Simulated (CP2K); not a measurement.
# The B K edge of trimethylborane in the gas phase

The B K edge of one free molecule of trimethylborane (C₃H₉B), computed by linear-response time-dependent DFT in CP2K (PBE with 45 % exact exchange, aug-cc-pVDZ basis) at a relaxed geometry; the core level is corrected by the GW2X method. Each line is drawn as a Gaussian of 0.4 eV full width. The dashed line marks the ionisation threshold.

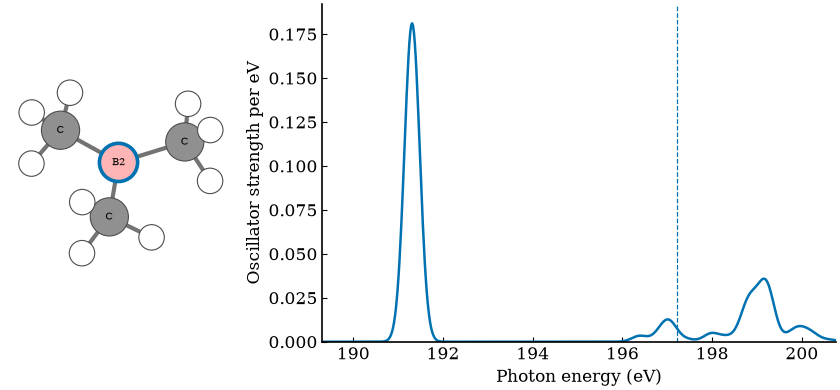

The first maximum lies at 191.3 eV, 5.9 eV below the threshold at 197.2 eV. Vibrations and relativity are left out; lines and thresholds can be off by up to about 3 eV. Past the threshold the finite basis replaces the continuum by separate lines, which shouldn't be read one by one.

Measured cost: 22 s on 2 threads of Arm Neoverse V1, shared host (CP2K, core-level spectrum, PBEh(45%), all-electron, C3H9B, 13 atoms, basis aug-cc-pVDZ).
